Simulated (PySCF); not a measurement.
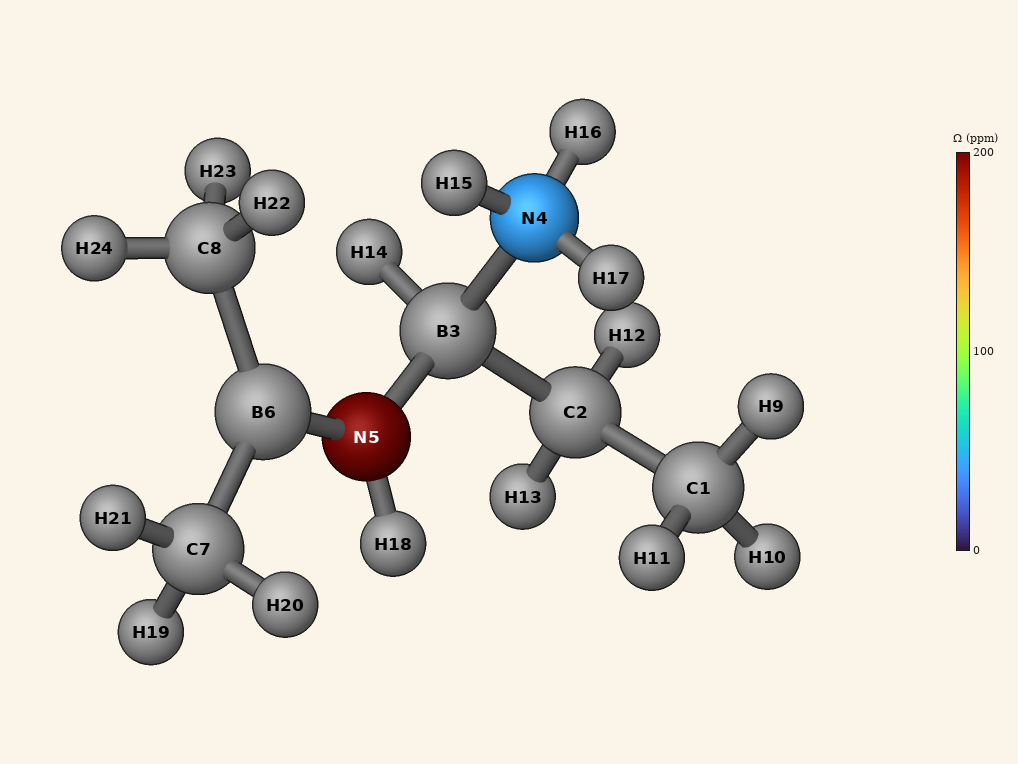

The N atoms are coloured by the span of their shielding tensor. The computed structure is the end point of a GFN2-xTB optimisation. No frequency run is at hand to confirm it as a minimum. Method: GIAO PBE0/pcSseg-1 NMR shielding, non-relativistic, gas phase (PySCF 2.14.0). Principal shieldings σ11 ≤ σ22 ≤ σ33, span Ω = σ33 − σ11, skew κ = 3(σiso − σ22)/Ω.

Which N atom has the most anisotropic shielding?

Answer. N5, with a span of 198 ppm.

Give the shielding tensors of the N atoms.

```tsv
atom	σ11	σ22	σ33	σiso	Ω	κ
N4	197.1	207.4	240.5	215.0	43.4	0.52
N5	8.8	151.8	207.3	122.6	198.5	−0.44
```

Shieldings and span in ppm.

The geometry is semi-empirical. Around B such bond lengths and angles can be off by a tenth of an ångström or more and by several degrees, and values that hang on the shape move with them.

Cost: the PBE0/pcSseg-1 NMR shielding run behind this (24 atoms in its input) needed 74 s of wall time on one thread of Arm Neoverse N1, with a peak memory of 1 GiB. The host was shared, so the time is rough.
